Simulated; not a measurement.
# B$_{2}$SiH$_{6}$O: single-point calculation

- system: B$_{2}$SiH$_{6}$O, multiplicity 2
- method: UKS CAM-B3LYP/6-31++G**

The geometry comes from this level: PBE0-D4/def2-TZVP.

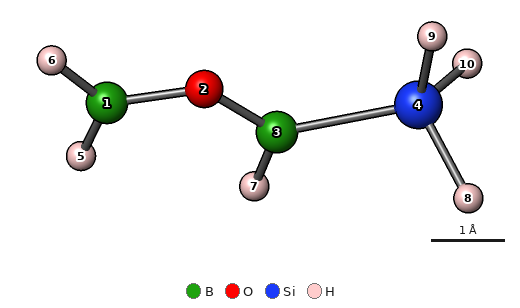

*The input geometry (ball-and-stick view, seen at a tilt; atoms are numbered from 1 in the order of the input).*

Input file:
```yaml
crystal:
  periodic: [false, false, false]
  atoms:
    - {symbol: B, position_ang: [-0.804570, 1.660282, -1.422405]}
    - {symbol: O, position_ang: [-0.625398, 0.852884, -0.333247]}
    - {symbol: B, position_ang: [0.292923, -0.158562, -0.255687]}
    - {symbol: Si, position_ang: [0.446863, -1.279431, 1.427442]}
    - {symbol: H, position_ang: [-0.122960, 1.499957, -2.395469]}
    - {symbol: H, position_ang: [-1.648890, 2.502901, -1.347363]}
    - {symbol: H, position_ang: [0.997834, -0.358286, -1.211657]}
    - {symbol: H, position_ang: [0.220814, -2.712419, 1.082335]}
    - {symbol: H, position_ang: [-0.508635, -0.889078, 2.498440]}
    - {symbol: H, position_ang: [1.835219, -1.169446, 1.960511]}
basis:
  gaussian: {orbitals: "6-31++G**", point_charges: [{charge: 0.50, position_ang: [5.192, -0.201, -0.798]}]}
magnetization: {spin_polarized: true, initial_magnetization: 1}
hamiltonian: {xc: {name: CAM-B3LYP}, pseudopotentials: {relativity: none}}
output: {forces: true}
```

Launch command:
```bash
dft run in.yaml --threads 2 --pin off --events-out ev --progress --plain --max-ram 4352MiB
```

What the program printed:
```
Error: a molecule whose nuclei and cores have a total charge of 38 cannot have a net charge of 0 together with 1 unpaired electrons
```

Outcome:

```csv
quantity,value
outcome,refused by the program
hardware,"2 threads of Arm Neoverse V1, 23 GiB of memory available, shared host"
```

Diagnosis:

This input holds a deliberate fault: the charge and multiplicity don't fit the number of electrons. The program refused the input: “a molecule whose nuclei and cores have a total charge of 38 cannot have a net charge of 0 together with 1 unpaired electrons”

The run behind this (10 atoms in its input) lasted 0.05 s of wall time on 2 threads of Arm Neoverse V1. The machine was shared, so the time is rough. The program was a development build.
